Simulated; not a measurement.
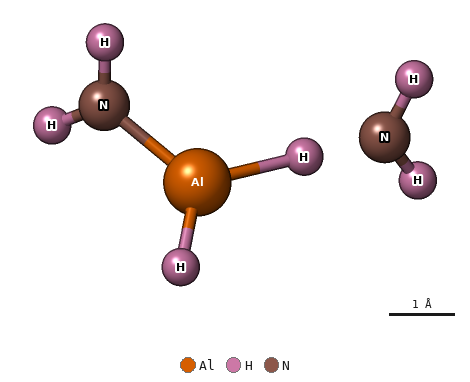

**Figure 1.** The input geometry (ball-and-stick view, seen at a tilt). Sticks mark near contacts. Bond lengths as drawn: Al–H 1.56 to 1.81 Å, Al–N 1.92 Å and H–N 1.06 Å.

## Geometry relaxation, with input and output: AlN2H6 (part 1 of 2)

System: AlN2H6, multiplicity 2.
Method: UKS B3LYP-D4/6-31G*.

The input holds or restrains some coordinates. It belongs to a series of runs on one base structure; here: pulled along the bonds that form and break, towards end A.

**Input file**
```yaml
crystal:
  periodic: [false, false, false]
  atoms:
    - { symbol: Al, position_ang: [0.0, 0.0, 0.0] }
    - { symbol: H, position_ang: [0.0, 0.0, 1.81] }
    - { symbol: H, position_ang: [1.351, 0.0, -0.78] }
    - { symbol: "N", position_ang: [-1.6627, 0.0, -0.96] }
    - { symbol: H, position_ang: [-2.3316, -0.8164, -0.8614] }
    - { symbol: H, position_ang: [-1.9118, 0.8164, -1.5886] }
    - { symbol: "N", position_ang: [0.0, 0.0, 3.17] }
    - { symbol: H, position_ang: [-0.496, -0.7725, 3.7] }
    - { symbol: H, position_ang: [0.496, 0.7725, 3.7] }
magnetization:
  spin_polarized: true
  initial_magnetization: 1
basis:
  gaussian: { orbitals: "6-31G*" }
hamiltonian:
  xc: b3lyp
  dispersion: d4
relax:
  f_tol: 0.15
  max_steps: 25
  restrain:
    - { distance: [1, 6], at: 2.26, k: 30.0 }
    - { distance: [0, 1], at: 1.56, k: 30.0 }
output:
  orbitals: {}
```

Machine: 1 thread of Arm Neoverse V1, 24 GiB of memory available, shared host.

Command:
```bash
dft run input.yaml --threads 1 --pin off --max-ram 2048MiB --backend cpu --events-out ev --progress --plain --runs-dir out
```

**Output**
```
The last accepted step is kept in [file] (removed where the run ends without a failure and the disk answers)
Engine: dft, aarch64-unknown-linux-gnu
Functional definition: B3LYP
  parameter a0 = 0.2
  parameter ax = 0.72
  parameter ac = 0.81
  exchange = (1 - a0 - ax)*slater_x + ax*b88_x + a0*exact_x
  correlation = (1 - ac)*vwn_rpa_c + ac*lyp_c
691 factors; integrals over basis functions are off by at most 5.5e-4 eV
mean field evaluation 1: about -9659.5073 eV, gradient 5.4e1 eV
mean field evaluation 2: about -9588.8111 eV, gradient 1.1e2 eV
mean field evaluation 4: about -9670.9381 eV, gradient 1.3e1 eV
mean field evaluation 8: about -9671.7155 eV, gradient 1.9e-1 eV
mean field evaluation 16: about -9671.7163 eV, gradient 8.8e-4 eV
mean field -9671.71625615 eV, -355.4290166889 hartree, gradient 7.6e-6 eV, S^2 0.755683; 2 other end points of the search recorded, 0 dependent functions left out
the calculation of the forces begins
reference -9671.71651263 eV, -355.4290261142 hartree; 17, 16 occupied and 44, 45 virtual orbitals, 691 factors
relax step   1: F+E_penalty+E_count = -9671.87169645 eV  Δ(F+E_penalty+E_count) = +0.000e0 eV  max|allowed force component| = 3.344e0 eV/Å  E_restraint = 13.08750000 eV  max|allowed force component, restraints' pulls added| = 3.116e1 eV/Å  Δτ_max = 0.0000 Å  (56 SCF iters, accepted)
  distance H 1 - N 6 = 1.3600 Å
  distance Al 0 - H 1 = 1.8100 Å
these checks for a lower state are left out or cut short: starts, cluster_reference, orbital_swaps, neighbouring_geometries, increment
691 factors; integrals over basis functions are off by at most 5.6e-4 eV
mean field evaluation 32: about -9671.3440 eV, gradient 1.3e-1 eV
mean field -9671.36310180 eV, -355.4160385058 hartree, gradient 4.7e-6 eV, S^2 0.754798; 0 other end points of the search recorded, 0 dependent functions left out
the calculation of the forces begins
reference -9671.36335868 eV, -355.4160479459 hartree; 17, 16 occupied and 44, 45 virtual orbitals, 691 factors
relax step   2: F+E_penalty+E_count = -9671.51619296 eV  Δ(F+E_penalty+E_count) = +3.555e-1 eV  max|allowed force component| = 1.647e0 eV/Å  E_restraint = 4.93419755 eV  max|allowed force component, restraints' pulls added| = 1.816e1 eV/Å  Δτ_max = 0.1948 Å  (73 SCF iters, accepted)
  distance H 1 - N 6 = 1.6895 Å
  distance Al 0 - H 1 = 1.6187 Å
these checks for a lower state are left out or cut short: starts, cluster_reference, orbital_swaps, neighbouring_geometries, increment
691 factors; integrals over basis functions are off by at most 5.6e-4 eV
mean field -9671.54778308 eV, -355.4228254175 hartree, gradient 3.1e-5 eV, S^2 0.753039; 0 other end points of the search recorded, 0 dependent functions left out
the calculation of the forces begins
reference -9671.54804029 eV, -355.4228348701 hartree; 17, 16 occupied and 44, 45 virtual orbitals, 691 factors
relax step   3: F+E_penalty+E_count = -9671.69819124 eV  Δ(F+E_penalty+E_count) = -1.820e-1 eV  max|allowed force component| = 2.205e0 eV/Å  E_restraint = 0.78782447 eV  max|allowed force component, restraints' pulls added| = 4.274e0 eV/Å  Δτ_max = 0.1948 Å  (42 SCF iters, accepted)
  distance H 1 - N 6 = 2.0438 Å
  distance Al 0 - H 1 = 1.4841 Å
these checks for a lower state are left out or cut short: starts, cluster_reference, orbital_swaps, neighbouring_geometries, increment
691 factors; integrals over basis functions are off by at most 5.5e-4 eV
mean field -9672.25919957 eV, -355.4489694915 hartree, gradient 1.2e-5 eV, S^2 0.753319; 0 other end points of the search recorded, 0 dependent functions left out
the calculation of the forces begins
reference -9672.25944953 eV, -355.4489786772 hartree; 17, 16 occupied and 44, 45 virtual orbitals, 691 factors
relax step   4: F+E_penalty+E_count = -9672.40557073 eV  Δ(F+E_penalty+E_count) = -7.074e-1 eV  max|allowed force component| = 1.764e0 eV/Å  E_restraint = 0.09292868 eV  max|allowed force component, restraints' pulls added| = 2.295e0 eV/Å  Δτ_max = 0.1943 Å  (38 SCF iters, accepted)
  distance H 1 - N 6 = 2.2037 Å
  distance Al 0 - H 1 = 1.5050 Å
these checks for a lower state are left out or cut short: starts, cluster_reference, orbital_swaps, neighbouring_geometries, increment
691 factors; integrals over basis functions are off by at most 5.4e-4 eV
mean field evaluation 64: about -9672.6341 eV, gradient 8.5e-1 eV
mean field -9672.66925782 eV, -355.4640388540 hartree, gradient 8.6e-6 eV, S^2 0.753459; 0 other end points of the search recorded, 0 dependent functions left out
the calculation of the forces begins
reference -9672.66950719 eV, -355.4640480184 hartree; 17, 16 occupied and 44, 45 virtual orbitals, 691 factors
relax step   5: F+E_penalty+E_count = -9672.81573022 eV  Δ(F+E_penalty+E_count) = -4.102e-1 eV  max|allowed force component| = 1.764e0 eV/Å  E_restraint = 0.02714524 eV  max|allowed force component, restraints' pulls added| = 1.764e0 eV/Å  Δτ_max = 0.1998 Å  (36 SCF iters, accepted)
  distance H 1 - N 6 = 2.2389 Å
  distance Al 0 - H 1 = 1.5230 Å
these checks for a lower state are left out or cut short: starts, cluster_reference, orbital_swaps, neighbouring_geometries, increment
691 factors; integrals over basis functions are off by at most 5.4e-4 eV
mean field -9672.92436232 eV, -355.4734137717 hartree, gradient 2.2e-5 eV, S^2 0.753289; 0 other end points of the search recorded, 0 dependent functions left out
the calculation of the forces begins
reference -9672.92461359 eV, -355.4734230057 hartree; 17, 16 occupied and 44, 45 virtual orbitals, 691 factors
relax step   6: F+E_penalty+E_count = -9673.07061429 eV  Δ(F+E_penalty+E_count) = -2.549e-1 eV  max|allowed force component| = 1.417e0 eV/Å  E_restraint = 0.00170525 eV  max|allowed force component, restraints' pulls added| = 1.417e0 eV/Å  Δτ_max = 0.1962 Å  (32 SCF iters, accepted)
  distance H 1 - N 6 = 2.2496 Å
  distance Al 0 - H 1 = 1.5622 Å
these checks for a lower state are left out or cut short: starts, cluster_reference, orbital_swaps, neighbouring_geometries, increment
691 factors; integrals over basis functions are off by at most 5.2e-4 eV
mean field -9673.04124031 eV, -355.4777089585 hartree, gradient 2.5e-5 eV, S^2 0.753118; 0 other end points of the search recorded, 0 dependent functions left out
the calculation of the forces begins
reference -9673.04149309 eV, -355.4777182482 hartree; 17, 16 occupied and 44, 45 virtual orbitals, 691 factors
relax step   7: F+E_penalty+E_count = -9673.18690489 eV  Δ(F+E_penalty+E_count) = -1.163e-1 eV  max|allowed force component| = 1.255e0 eV/Å  E_restraint = 0.00496848 eV  max|allowed force component, restraints' pulls added| = 1.255e0 eV/Å  Δτ_max = 0.1925 Å  (31 SCF iters, accepted)
  distance H 1 - N 6 = 2.2767 Å
  distance Al 0 - H 1 = 1.5673 Å
these checks for a lower state are left out or cut short: starts, cluster_reference, orbital_swaps, neighbouring_geometries, increment
691 factors; integrals over basis functions are off by at most 5.2e-4 eV
mean field -9673.08813298 eV, -355.4794322324 hartree, gradient 2.2e-5 eV, S^2 0.753090; 0 other end points of the search recorded, 0 dependent functions left out
the calculation of the forces begins
reference -9673.08838619 eV, -355.4794415375 hartree; 17, 16 occupied and 44, 45 virtual orbitals, 691 factors
relax step   8: F+E_penalty+E_count = -9673.23615420 eV  Δ(F+E_penalty+E_count) = -4.925e-2 eV  max|allowed force component| = 8.441e-1 eV/Å  E_restraint = 0.00182970 eV  max|allowed force component, restraints' pulls added| = 8.441e-1 eV/Å  Δτ_max = 0.1555 Å  (32 SCF iters, accepted)
  distance H 1 - N 6 = 2.2692 Å
  distance Al 0 - H 1 = 1.5661 Å
these checks for a lower state are left out or cut short: starts, cluster_reference, orbital_swaps, neighbouring_geometries, increment
691 factors; integrals over basis functions are off by at most 5.2e-4 eV
mean field evaluation 96: about -9673.1424 eV, gradient 1.3e-2 eV
mean field -9673.14239880 eV, -355.4814264644 hartree, gradient 1.7e-5 eV, S^2 0.753080; 0 other end points of the search recorded, 0 dependent functions left out
the calculation of the forces begins
reference -9673.14265096 eV, -355.4814357311 hartree; 17, 16 occupied and 44, 45 virtual orbitals, 691 factors
relax step   9: F+E_penalty+E_count = -9673.28978578 eV  Δ(F+E_penalty+E_count) = -5.363e-2 eV  max|allowed force component| = 2.292e-1 eV/Å  E_restraint = 0.00137624 eV  max|allowed force component, restraints' pulls added| = 1.007e-1 eV/Å  Δτ_max = 0.1686 Å  (34 SCF iters, accepted)
  distance H 1 - N 6 = 2.2622 Å
  distance Al 0 - H 1 = 1.5693 Å
```

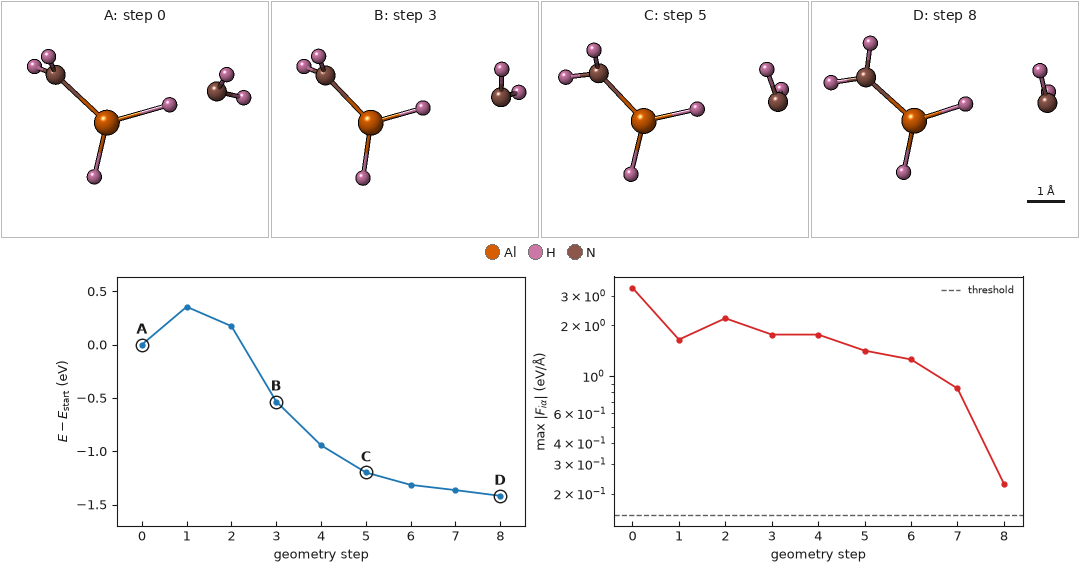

**Figure 2.** Frames of the restrained relaxation (ball-and-stick view, seen at a tilt) above the curves, on which the letters mark them (the first geometry is step 0 here and step 1 in the log).

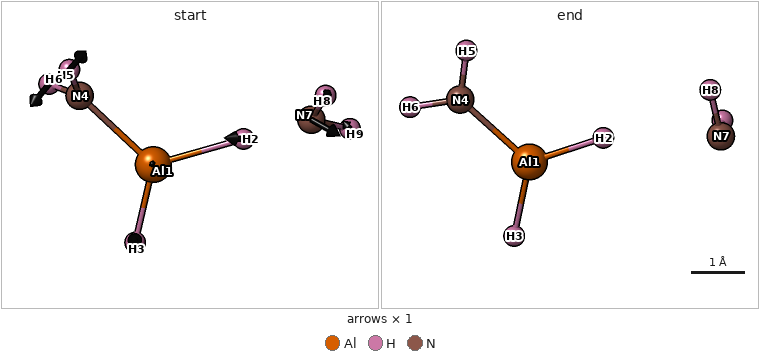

**Figure 3.** Before (left) and after (right) the restrained relaxation, at one scale (ball-and-stick view, seen at a tilt). The black arrows give the displacements, at true length. The largest move after the best rigid fit is that of H6, 0.79 Å. By element the largest moves are H 0.79 Å, N 0.71 Å, Al 0.10 Å. Among the contacts that change: Al1–H2 1.810 → 1.569 Å, Al1–N4 1.920 → 1.780 Å, N4–H5 1.060 → 1.014 Å, N7–H8 1.060 → 1.034 Å. Among the angles that change: H8–N7–H9 120.0° → 102.7°, H5–N4–H6 120.0° → 110.8°, Al1–N4–H6 120.0° → 125.3°. Over 8 geometry steps the energy falls by 1.418 eV. The largest force component goes from 3.3 to 0.23 eV/Å. (Atoms are counted from 1 in the order of the input.)

```
691 factors; integrals over basis functions are off by at most 5.2e-4 eV
mean field -9673.14239880 eV, -355.4814264644 hartree, gradient 1.7e-5 eV, S^2 0.753080; 1 other end points of the search recorded, 0 dependent functions left out
the calculation of the forces begins
reference -9673.14265096 eV, -355.4814357311 hartree; 17, 16 occupied and 44, 45 virtual orbitals, 691 factors
Total energy: -9673.29003794 eV, -355.4868521029 hartree
Atom 0 at    -0.059741     0.057998    -0.061556 Å, force    -0.062058     0.006328    -0.174042 eV/Å
Atom 1 at    -0.159891    -0.216055     1.480402 Å, force    -0.028763    -0.026553     0.229247 eV/Å
Atom 2 at     1.283073     0.399710    -0.820353 Å, force     0.036810     0.009893    -0.071767 eV/Å
Atom 3 at    -1.588659    -0.009000    -0.971362 Å, force     0.036352     0.040715     0.011054 eV/Å
Atom 4 at    -2.491306    -0.193726    -0.548258 Å, force     0.029054    -0.008375    -0.066846 eV/Å
Atom 5 at    -1.685262     0.156574    -1.966075 Å, force    -0.036374    -0.014519     0.012924 eV/Å
```

The B3LYP-D4/6-31G* relaxation behind this (9 atoms in its input) took 35 s on one thread of Arm Neoverse V1. The machine was shared, and the program was a development build.
